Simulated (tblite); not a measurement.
## Saddle-point search, with input and output: C2H11B5

System: C2H11B5 (nido-B5H9 (vinyl for H, site b on B)).
Method: GFN2-xTB saddle search (eigenvector following) and harmonic vibrations, gas phase (tblite 0.8.0).

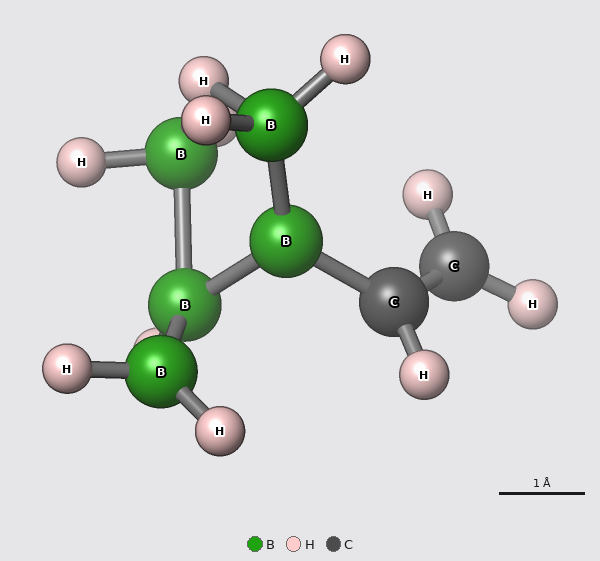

Figure 1. The structure as given in the input (ball-and-stick view, seen at a tilt).

Results in brief:

| quantity | value |
| --- | --- |
| outcome | converged |
| total energy | −433.4257 eV |
| point group | C1 |
| hardware | 1 CPU thread, shared host |
| wall time | 5 s |
| peak memory | 0.19 GiB |

Input:
```
{"job": {"xc": "GFN2-xTB", "basis": "xTB", "kind": "saddle"}, "charge": 0, "multiplicity": 1}
B     -1.684816     0.966609    -1.107282
B      0.668307     1.367681     1.051861
B     -0.187879     0.154634     0.347186
B     -0.376148    -0.039505    -1.261830
B      1.345699     0.350586    -0.831309
H     -2.663251     0.827276    -0.478891
H      1.239547     1.190447     2.072202
C     -0.736597    -1.186131     0.932828
C      0.024074    -2.243886     1.193672
H     -1.788230    -1.235399     1.197005
H      1.073611    -2.245638     0.948292
H     -0.348029    -3.129975     1.682239
H     -0.414015    -0.793301    -2.155140
H      2.100779    -0.555510    -0.848372
H      0.406657     2.503950     0.836123
H      1.694346     1.153755     0.074290
H      1.341968     1.039937    -1.803059
H     -1.696025     1.874471    -1.849815
```

The first line tells a small driver script what to run in tblite; the rest is the geometry in Å.

Command:
```bash
OMP_NUM_THREADS=1 python <driver script> task.json out
```

Output:
```
step      E/eV     max force
  0    -433.22863   0.0602
  1    -433.24813   0.0557
  2    -433.26850   0.1027
  3    -433.25803   0.0451
  4    -433.27195   0.0569
  5    -433.28648   0.0789
  6    -433.29810   0.0741
  7    -433.31781   0.1148
  8    -433.33575   0.1374
  9    -433.35700   0.1252
 10    -433.36081   0.2486
 11    -433.36561   0.0699
 12    -433.37574   0.0480
 13    -433.38415   0.0942
 14    -433.38022   0.0365
 15    -433.38506   0.0435
 16    -433.38977   0.0425
 17    -433.39589   0.0628
 18    -433.40174   0.0837
 19    -433.40732   0.1022
 20    -433.41232   0.1196
 21    -433.41701   0.0777
 22    -433.42214   0.0889
 23    -433.42464   0.1601
 24    -433.42381   0.0222
 25    -433.42502   0.0421
 26    -433.42545   0.0247
 27    -433.42554   0.0512
 28    -433.42556   0.0092
 29    -433.42565   0.0184
 30    -433.42569   0.0102
 31    -433.42570   0.0020
lowest wavenumbers (cm-1): -221.9 47.1 132.4 149.9 207.6 308.9
```

Trajectory as extended XYZ (Å, eV, eV/Å), 6 of the 12 frames kept, from step=0 to step=31:
```
18
Properties=species:S:1:pos:R:3:forces:R:3 step=0 energy=-433.22863
B    -1.6848    0.9666   -1.1073    0.0180   0.0130  -0.0070
B     0.6683    1.3677    1.0519    0.0010  -0.0080  -0.0150
B    -0.1879    0.1546    0.3472    0.0130  -0.0210  -0.0130
B    -0.3761   -0.0395   -1.2618    0.0000  -0.0070  -0.0120
B     1.3457    0.3506   -0.8313    0.0010   0.0150   0.0110
H    -2.6633    0.8273   -0.4789    0.0180   0.0130  -0.0140
H     1.2395    1.1904    2.0722    0.0160   0.0030  -0.0210
C    -0.7366   -1.1861    0.9328    0.0100  -0.0040   0.0110
C     0.0241   -2.2439    1.1937   -0.0050  -0.0160   0.0100
H    -1.7882   -1.2354    1.1970    0.0130   0.0110   0.0200
H     1.0736   -2.2456    0.9483   -0.0080  -0.0370   0.0050
H    -0.3480   -3.1300    1.6822   -0.0200  -0.0090   0.0080
H    -0.4140   -0.7933   -2.1551   -0.0070  -0.0180  -0.0030
H     2.1008   -0.5555   -0.8484    0.0160   0.0280   0.0120
H     0.4067    2.5040    0.8361   -0.0530  -0.0280   0.0060
H     1.6943    1.1538    0.0743   -0.0030   0.0470  -0.0160
H     1.3420    1.0399   -1.8031   -0.0360  -0.0090  -0.0030
H    -1.6960    1.8745   -1.8498    0.0260   0.0270   0.0200
18
Properties=species:S:1:pos:R:3:forces:R:3 step=5 energy=-433.28648
B    -1.5724    1.0385   -1.0544    0.0170   0.0110   0.0040
B     0.6302    1.3122    0.9750   -0.0030   0.0190  -0.0100
B    -0.1663    0.0395    0.2790    0.0150  -0.0090  -0.0110
B    -0.3235   -0.0344   -1.3501    0.0240   0.0190  -0.0170
B     1.3403    0.3824   -0.8213    0.0160   0.0290  -0.0020
H    -2.5455    0.9159   -0.4156    0.0180   0.0030   0.0070
H     1.2453    1.1700    1.9742   -0.0060   0.0180  -0.0210
C    -0.7357   -1.2519    0.9426   -0.0010   0.0040  -0.0040
C     0.0063   -2.2967    1.2905   -0.0050  -0.0210   0.0090
H    -1.7953   -1.2839    1.1753    0.0020   0.0060   0.0120
H     1.0654   -2.3197    1.0901   -0.0090  -0.0260  -0.0010
H    -0.3949   -3.1563    1.8032   -0.0110  -0.0010   0.0080
H    -0.4102   -0.7667   -2.2585    0.0020  -0.0010  -0.0070
H     2.1832   -0.4414   -0.8317    0.0020   0.0380   0.0020
H     0.2022    2.4105    0.8195   -0.0250  -0.0520  -0.0050
H     1.6495    1.3110   -0.0303   -0.0180   0.0100  -0.0290
H     1.1703    0.9718   -1.8589   -0.0360  -0.0570   0.0410
H    -1.5489    1.9993   -1.7287    0.0180   0.0090   0.0240
18
Properties=species:S:1:pos:R:3:forces:R:3 step=11 energy=-433.36561
B    -1.4678    1.0814   -1.0194    0.0120   0.0080   0.0150
B     0.5992    1.3068    0.9322   -0.0020   0.0150   0.0080
B    -0.1192   -0.0294    0.2527    0.0080   0.0200  -0.0230
B    -0.2065    0.0188   -1.4164    0.0010   0.0010  -0.0380
B     1.3594    0.3981   -0.7283    0.0300   0.0170   0.0350
H    -2.4319    0.9111   -0.3764    0.0290   0.0040  -0.0010
H     1.2482    1.2681    1.9162   -0.0080   0.0200  -0.0180
C    -0.7304   -1.2717    0.9638    0.0070   0.0370  -0.0400
C    -0.0392   -2.3595    1.2805   -0.0040  -0.0570   0.0280
H    -1.7721   -1.2422    1.2616   -0.0560   0.0150   0.0130
H     1.0027   -2.4511    1.0242    0.0490  -0.0280  -0.0090
H    -0.4642   -3.1912    1.8194   -0.0150  -0.0020   0.0100
H    -0.3808   -0.7733   -2.2682   -0.0040   0.0070   0.0120
H     2.2806   -0.3330   -0.7773    0.0000   0.0430  -0.0060
H     0.0343    2.3399    0.7565   -0.0170  -0.0530  -0.0040
H     1.6367    1.4537   -0.1294   -0.0180  -0.0020  -0.0450
H     0.9315    0.7986   -1.8445   -0.0320  -0.0500   0.0370
H    -1.4806    2.0750   -1.6474    0.0190   0.0060   0.0260
18
Properties=species:S:1:pos:R:3:forces:R:3 step=19 energy=-433.40732
B    -1.3744    1.1526   -0.9223    0.0180   0.0170   0.0260
B     0.6214    1.2639    0.8323   -0.0300   0.0670   0.0070
B    -0.0412   -0.1380    0.1910   -0.0080   0.0000  -0.0140
B    -0.2219    0.0118   -1.4521   -0.0090   0.0030   0.0000
B     1.3589    0.4218   -0.7268    0.0140  -0.0200  -0.0100
H    -2.3567    0.9910   -0.3049    0.0020   0.0080  -0.0050
H     1.2275    1.3886    1.8354   -0.0290   0.0060  -0.0290
C    -0.6971   -1.3223    0.9529    0.0120  -0.0060   0.0050
C    -0.0576   -2.4161    1.3521   -0.0030  -0.0010   0.0050
H    -1.7540   -1.2520    1.1910    0.0080   0.0020  -0.0010
H     0.9933   -2.5561    1.1538   -0.0060  -0.0100   0.0070
H    -0.5430   -3.2126    1.8933   -0.0020   0.0030   0.0060
H    -0.4395   -0.7372   -2.3293   -0.0040   0.0060  -0.0050
H     2.3509   -0.2081   -0.7686    0.0020   0.0140  -0.0030
H    -0.2066    2.1191    0.6330    0.0290  -0.0980  -0.0010
H     1.5462    1.5601   -0.1831   -0.0090   0.0090   0.0010
H     0.9074    0.7491   -1.8642    0.0010   0.0000   0.0000
H    -1.3136    2.1845   -1.4835    0.0130  -0.0010   0.0100
18
Properties=species:S:1:pos:R:3:forces:R:3 step=25 energy=-433.42502
B    -1.3564    1.2109   -0.9147    0.0050  -0.0010   0.0070
B     0.6695    1.1840    0.7959   -0.0340   0.0170   0.0110
B     0.0082   -0.2201    0.1202   -0.0080   0.0000   0.0010
B    -0.2698    0.0385   -1.4901   -0.0020   0.0020  -0.0020
B     1.3558    0.4403   -0.7625    0.0080  -0.0090  -0.0140
H    -2.3864    1.0342   -0.3820    0.0030   0.0030  -0.0040
H     1.2530    1.3434    1.8046   -0.0040  -0.0050  -0.0040
C    -0.6681   -1.3521    0.9342    0.0210  -0.0320   0.0150
C    -0.0488   -2.4026    1.4645   -0.0190   0.0330  -0.0180
H    -1.7432   -1.2913    1.0739    0.0100  -0.0040   0.0010
H     1.0161   -2.5408    1.3642   -0.0060   0.0030   0.0030
H    -0.5721   -3.1740    2.0066   -0.0020   0.0030   0.0040
H    -0.4921   -0.6739   -2.3957    0.0010   0.0050   0.0020
H     2.3796   -0.1325   -0.8370    0.0010   0.0040  -0.0030
H    -0.3226    1.8668    0.6542    0.0270  -0.0200   0.0010
H     1.4945    1.6063   -0.1932   -0.0010   0.0050  -0.0020
H     0.8849    0.7726   -1.8846    0.0000   0.0010   0.0000
H    -1.2022    2.2905   -1.3586    0.0000  -0.0050   0.0010
18
Properties=species:S:1:pos:R:3:forces:R:3 step=31 energy=-433.42570
B    -1.3579    1.2214   -0.9056    0.0000   0.0000   0.0000
B     0.6774    1.1521    0.7938    0.0000   0.0000   0.0000
B     0.0031   -0.2362    0.0929    0.0000   0.0000   0.0000
B    -0.2812    0.0542   -1.5089    0.0000   0.0000   0.0000
B     1.3523    0.4366   -0.7793    0.0000   0.0000   0.0000
H    -2.3869    1.0413   -0.3725    0.0000   0.0000   0.0000
H     1.2665    1.2813    1.8033    0.0000   0.0000   0.0000
C    -0.6728   -1.3702    0.9037    0.0000  -0.0010   0.0010
C    -0.0421   -2.3700    1.5123    0.0000   0.0010  -0.0010
H    -1.7566   -1.3621    0.9670    0.0020   0.0000   0.0000
H     1.0324   -2.4572    1.4903   -0.0020   0.0000   0.0000
H    -0.5648   -3.1515    2.0407    0.0000   0.0000   0.0000
H    -0.5106   -0.6351   -2.4303    0.0000   0.0000   0.0000
H     2.3735   -0.1384   -0.8707    0.0000   0.0000   0.0000
H    -0.3095    1.8422    0.6748    0.0000   0.0000   0.0000
H     1.4991    1.5928   -0.1906    0.0000   0.0000   0.0000
H     0.8762    0.7902   -1.8925    0.0000   0.0000   0.0000
H    -1.1981    2.3084   -1.3283    0.0000   0.0000   0.0000
```

Hardware used: one thread of AMD EPYC 9R45. The machine was shared with other jobs.
